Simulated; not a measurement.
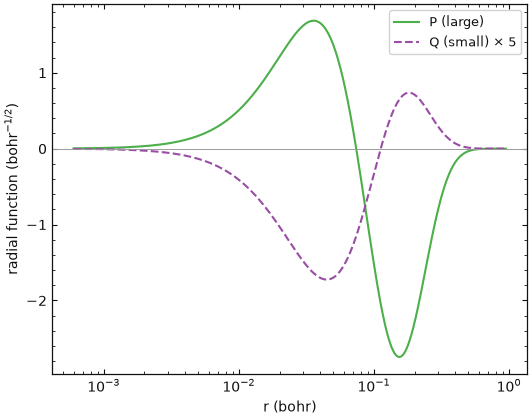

System: the Po⁶⁴⁺ ion, configuration [Ar] 3d2 (open shells shared over both j by 2j + 1). Computed with the in-house radial solver: Dirac Kohn-Sham, PBE, spin-unpolarised, spherical densities, finite nucleus.

The plot shows the large and small radial components of one occupied spinor.

Which spinor (n, l, j) is it?

Answer. It is 3p3/2. The spinor has κ = −2: the large component has l = 1 and 1 radial node (r = 0.0739 bohr), the small one has l = 2. The small component carries 0.83 % of the norm; ⟨r⟩ = 0.163 bohr and the eigenvalue is −7444 eV. The nodes of P give n − l − 1 and its extent picks the shell; Q has as many nodes as P for κ < 0 and one more for κ > 0.

Time and hardware: the run behind this took 0.06 s (wall time) on one thread (processor not recorded).
